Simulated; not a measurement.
# Work function of a monolayer of Hf₂CS₂ MXene

A monolayer of Hf₂CS₂ MXene between vacuum on both sides (PBE, 12 × 12 k-points in the plane). The curve is the electrostatic potential energy of an electron, averaged over planes parallel to the surface; zero is the Fermi level.

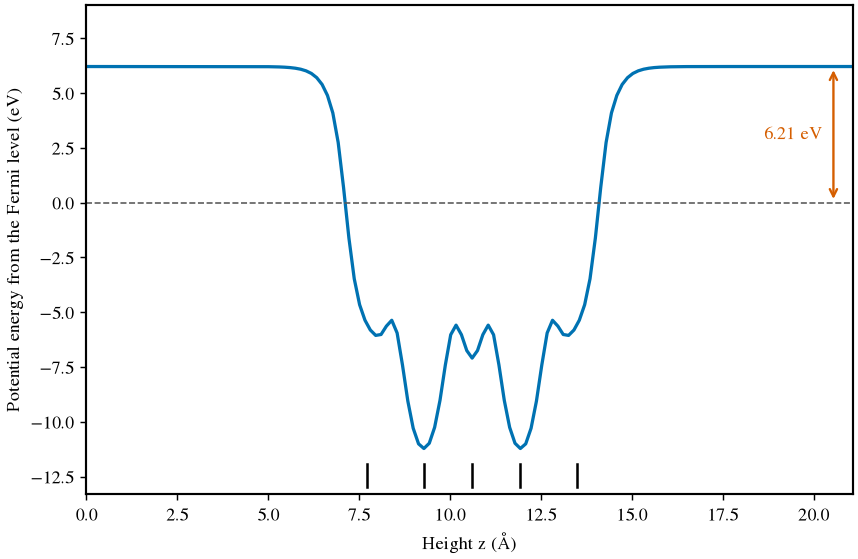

Away from the layers the potential is flat, and its height above the Fermi level is the work function: 6.21 eV on both faces. The ticks at the foot mark the five atomic layers, 5.8 Å from the first to the last. Near the atoms the curve depends on how their cores are smoothed; only its flat parts count here. The sheet is a model: the run doesn't tell whether it can be made.

Values given without a source come from calculations.

The run (cell relaxation, PBE, Hf2CS2, 5 atoms, k-mesh 12×12×1, cutoff 420 eV) took 91 s on 2 threads of Arm Neoverse N1, shared host.
